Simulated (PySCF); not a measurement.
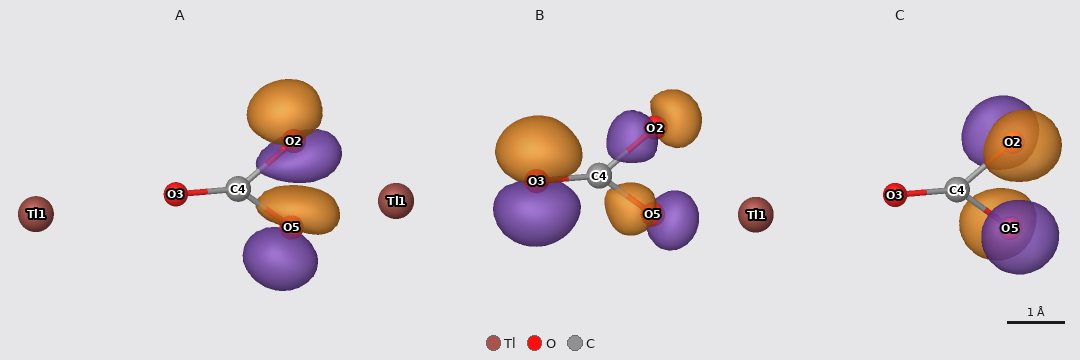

Tl···CO₃ (charge +1). Three frontier orbitals at ±0.2 Å⁻³ᐟ² (orange and purple are the two phases), in no order.

Core potentials replace the inner electrons of Tl.

The calculation used RKS PBE0, Tl def2-SVP with ECP60, O def2-SVP, C def2-SVP; non-relativistic Hamiltonian with scalar-relativistic core potentials where named; density fitting in PySCF 2.14.0.

Input

```
mol = gto.M(atom='''
Tl    -0.82983     0.00000    -1.05101
O      1.20706    -0.00000     3.48256
O     -0.07308    -0.00000     1.50163
C      0.20362    -0.00000     2.65570
O     -0.31605    -0.00000     3.84802''',
    basis={'Tl': 'def2-SVP', 'O': 'def2-SVP', 'C': 'def2-SVP'},
    ecp={'Tl': 'def2-SVP'},
    charge=1, spin=0)
mf = dft.RKS(mol, xc='PBE0')
mf.grids.atom_grid = (75, 302)  # f atoms: at least (60, 302), unpruned
mf = mf.density_fit()  # Tl def2-universal-JKFIT, O def2-universal-JKFIT, C def2-universal-JKFIT
mf.conv_tol = 1e-09; mf.max_cycle = 55
mf.kernel(dm0)
```

Command:

```sh
OMP_NUM_THREADS=2 python run.py
```

Q: Order the three orbitals by energy and name them.

A: B is the HOMO−1 (−14.68 eV). It lies mainly on O3 (about 60 %), O5 (about 15 %), O2 (about 15 %) and C4 (about 10 %); it is symmetric in the molecular plane (an in-plane orbital: σ, lone-pair or in-plane π type). C is the HOMO (−14.07 eV). By Hirshfeld shares it lies mainly on O5 (about 45 %) and O2 (about 45 %); it changes sign across the molecular plane (π type). A is the LUMO (−7.62 eV). By Hirshfeld shares it lies mainly on O2 (about 50 %) and O5 (about 45 %); it is symmetric in the molecular plane (an in-plane orbital: σ, lone-pair or in-plane π type).

Q: What is the HOMO–LUMO gap?

A: 6.45 eV between the orbital energies.
